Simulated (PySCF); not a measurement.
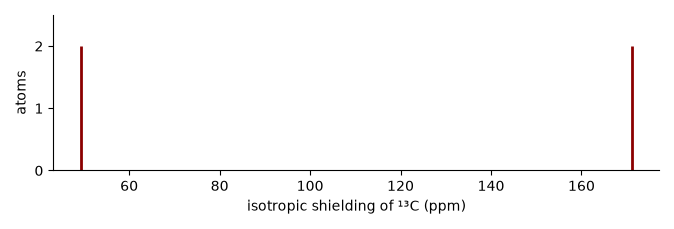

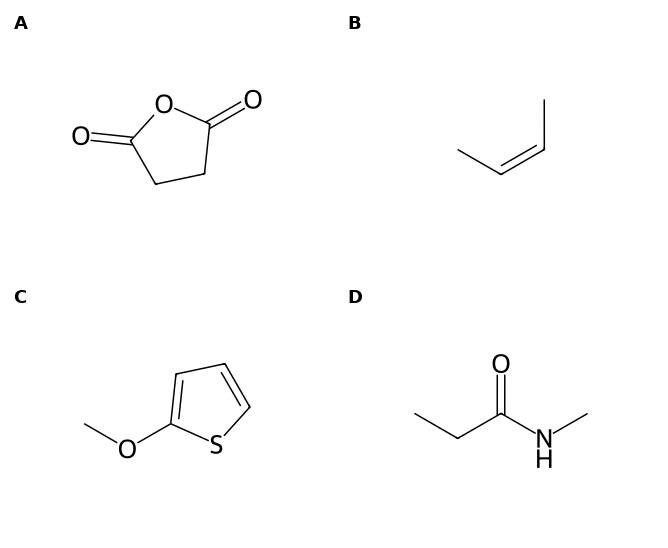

The sticks are computed shieldings of one of the molecules, for one fixed geometry (PBE0-D3(BJ)/def2-TZVP) with near-equal lines merged to their mean. Low shielding means a high chemical shift. Method: GIAO PBE0/pcSseg-2 NMR shielding, non-relativistic, gas phase (PySCF 2.14.0).

### Which molecule gives this pattern?

B, `C/C=C\C`. Its 4 C atoms give lines at 49.3 (2 atoms), 171.2 (2 atoms) ppm.

Time and hardware: 4 timed runs behind this (PBE0/pcSseg-2 NMR shielding; inputs of 11 to 15 atoms) took 26 to 59 s of wall time each, on one thread of Arm Neoverse V1. The hosts were shared with other jobs, which can slow a run.
